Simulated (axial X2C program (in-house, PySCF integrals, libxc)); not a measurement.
SgNa⁺: relativistic diatomic calculation

SgNa⁺, single determinant with Ω = 0. Computed at this level: PBE0, two-component X2C with atomic mean-field Coulomb and Gaunt terms, Sg dyall-cv3z, Na dyall-cv3z (cores contracted) (axial X2C program (in-house, PySCF integrals, libxc)).

### Input file
```
{"zs": [106, 11], "q": 1, "bas": ["dyall-cv3z", "dyall-cv3z"], "levels": ["PBE0", "HF", "r2SCAN"], "cc": true, "r0": 2.98, "thr": -1.0, "nmax": 90, "npts": 10, "nst": 2, "ntry": 6}
```

The line is the task of a batch: nuclear charges, charge, bases, the levels to run, a first guess of the distance and further settings. This report covers PBE0 with spin-orbit coupling. The log is that of the reference distance 3.238 Å, started from orbitals converged before.

Launched within a batch (the task file carries these settings):
```bash
python <driver script> task.json out
```

### The program's output
```
two-component X2C + atomic mean field  PBE0
basis functions 294  fitting functions 1265  grid points 5087
iter        total energy     max residual
   1     -40829.021714547     4.43e-06
   2     -40829.021714548     7.46e-06
converged
one-electron -55393.22848141  Coulomb 15081.88576805  exact exchange -161.06474574  xc functional -496.18442331  nuclear repulsion 190.55609263  atomic mean-field constant -50.98592476
```

### The points of the curve

| R (Å) | E (hartree) | dipole (D; origin at the first atom, positive when the second is positive) | highest filled (eV) | lowest empty (eV) |
| --- | --- | --- | --- | --- |
| 2.947 | −40829.019315 | 9.67 | −10.03 | −6.67 |
| 3.044 | −40829.020820 | 10.14 | −9.94 | −6.63 |
| 3.141 | −40829.021543 | 10.63 | −9.85 | −6.60 |
| 3.238 | −40829.021715 | 11.13 | −9.76 | −6.57 |
| 3.351 | −40829.021364 | 11.73 | −9.65 | −6.54 |
| 3.465 | −40829.020619 | 12.35 | −9.55 | −6.51 |
| 3.610 | −40829.019310 | 13.15 | −9.42 | −6.48 |

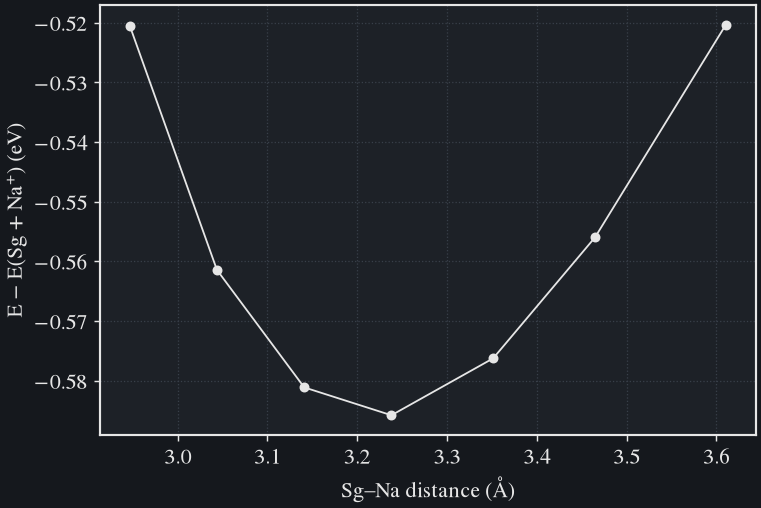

**Figure 1.** Energy at 7 bond lengths, for one set of occupations held fixed; the line joins the points. A polynomial of degree 5 through 7 points gives rₑ = 3.222 Å, ωₑ = 128.2 cm⁻¹, ωₑxₑ = 0.62 cm⁻¹ and Bₑ = 0.07666 cm⁻¹. The minimum lies 0.59 eV below Sg + Na⁺, each computed as one determinant at the same level.

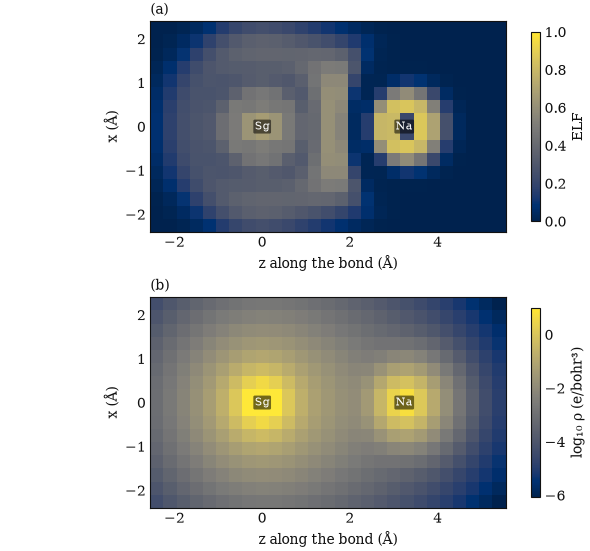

**Figure 2.** (a) electron localisation function; (b) electron density on a logarithmic scale, in a plane that holds the axis, at 3.24 Å, on points 0.3 Å apart (one half computed, the other mirrored); the structure near the nuclei is finer than these points.

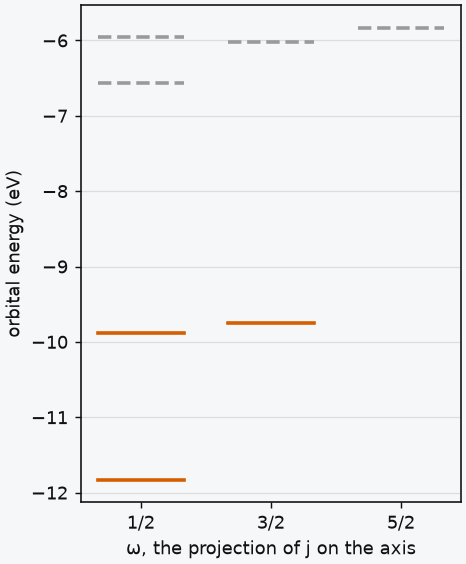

**Figure 3.** Orbital energies near the frontier at 3.24 Å, filled (solid) and empty (dashed); the Kramers partners at −ω are degenerate and not drawn. The highest filled spinor (3/2; 99 % Sg d) lies at −9.76 eV, the lowest empty one (1/2; 35 % Sg d, 30 % Sg p) at −6.57 eV.

### Key numbers

```
                 quantity                      value
                  outcome                  converged
           bond length rₑ                    3.222 Å
                       ωₑ                 128.2 cm⁻¹
    energy at the minimum       −40829.02172 hartree
depth below the fragments                    0.59 eV
                 hardware  1 CPU thread, shared host
                wall time                      6.1 s
```

### Remarks

Limits: 7 of the 10 points asked for were kept.
